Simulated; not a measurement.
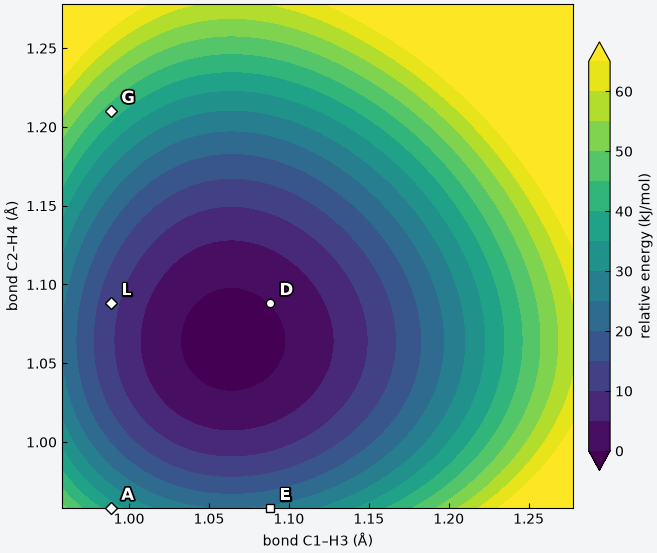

C2H2, SMILES C#C. 
- Two internal coordinates are moved rigidly from the geometry relaxed at PBE0-D4/def2-TZVP, all others fixed.
- Coordinates scanned: (1) bond C1–H3; (2) bond C2–H4.
- Grid: 7 × 7 points.
- Points are written as (first, second).
- Energies are in kJ/mol, from the lowest grid point.
- All numbers below come from an electronic-structure code, RKS PBE0-D4/def2-TZVPP.

Drawn: filled contours, one colour for all values above the top of the scale, lettered points. Between grid points the surface is interpolated.

Q: Is G the lowest point of the computed grid?

A: No. G lies 42 kJ/mol above the lowest grid point, which is at (1.088 Å, 1.088 Å).

Q: What kind of point is each of D, G, L: minimum, saddle, maximum or slope?

A: D: minimum; G: on a slope; L: on a slope. (In these two coordinates alone; a stationary point may lie a little off the grid point.)

Cost: 49 timed runs behind this (PBE0-D4/def2-TZVPP; inputs of 4 atoms) took 0.2 to 0.25 s of wall time each (median 0.25 s), on 2 threads (processor not recorded). The program was a development build.
